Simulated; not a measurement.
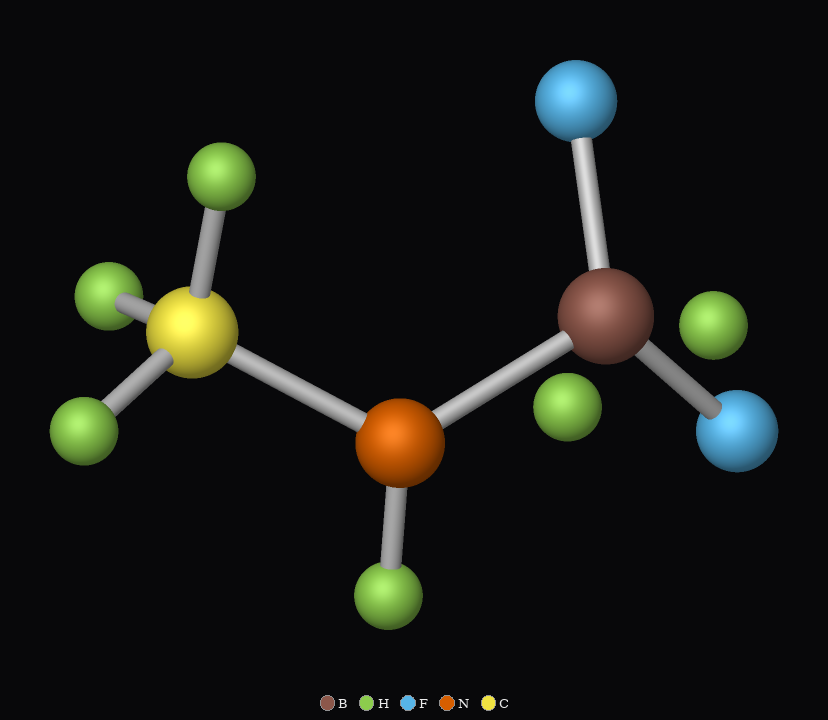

Sticks follow a distance rule. Harmonic vibrations computed with RKS PBE0-D4/def2-TZVP at a stationary point of the same level.

How many imaginary frequencies does it have?

Answer. A first-order saddle point: one imaginary frequency, 1456i cm⁻¹.

How many vibrational modes are there, and where do they lie?

Answer. 27 modes: 1456i, 91, 167, 204, 367, 434, 614, 646, 844, 885, 1028, 1076, 1108, 1153, 1176, 1329, 1378, 1458, 1472, 1488, 1515, 1955, 1977, 3046, 3114, 3141, 3593 cm⁻¹.

Timing: the PBE0-D4/def2-TZVP vibrational analysis behind this (11 atoms in its input) took 2 min of wall time on 4 threads of Arm Neoverse V1. The host was shared, so the time is rough. The program was a development build.
